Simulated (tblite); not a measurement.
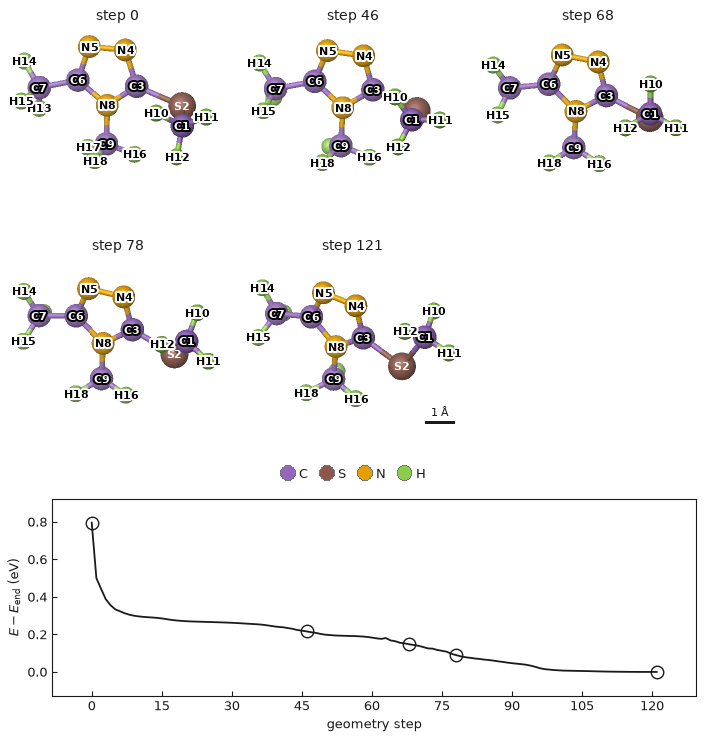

Frames of a relaxation of C₅H₉N₃S, marked on the history of the run. Style: ball-and-stick. Shown at a tilt.

Computed with GFN2-xTB geometry optimisation, gas phase (tblite 0.8.0). 

> What happens along the run?

Over 121 geometry steps the energy falls by 0.796 eV. The atom that moves furthest after the best rigid fit is H12 (2.14 Å). Largest moves by element: H 2.14 Å, S 1.28 Å, N 1.21 Å, C 0.93 Å. Among the contacts that change: C3–N4 1.373 → 1.304 Å, S2–C3 1.789 → 1.737 Å, C1–H10 1.134 → 1.085 Å, C7–H15 1.137 → 1.090 Å. Bond angles that change, for instance: C1–S2–C3 108.2° → 98.1°, S2–C1–H11 113.5° → 106.7°, S2–C1–H10 102.9° → 108.8°. Among other motions, torsion angles change about S2–C3 by about 90°, C1–S2 by about 50°, N8–C9 by about 35°. From step 0 to 46: H12 moves most (0.62 Å), energy −0.580 eV. From step 46 to 68: H10 moves most (0.86 Å), energy −0.069 eV. From step 68 to 78: H10 moves most (0.59 Å), energy −0.057 eV. From step 78 to 121: S2 moves most (0.60 Å), energy −0.090 eV.

```
step  E − E(0), eV
   0        0.0000
   1       -0.2958
   2       -0.3527
   3       -0.4077
   4       -0.4390
   5       -0.4615
   6       -0.4718
   7       -0.4824
   8       -0.4904
   9       -0.4959
  10       -0.4996
  16       -0.5143
  22       -0.5272
  28       -0.5319
  33       -0.5381
  39       -0.5528
  45       -0.5757
  51       -0.5992
  57       -0.6055
  63       -0.6152
  68       -0.6485
  74       -0.6785
  80       -0.7173
  86       -0.7353
  92       -0.7542
  98       -0.7832
 103       -0.7897
 109       -0.7932
 115       -0.7953
 121       -0.7958
```
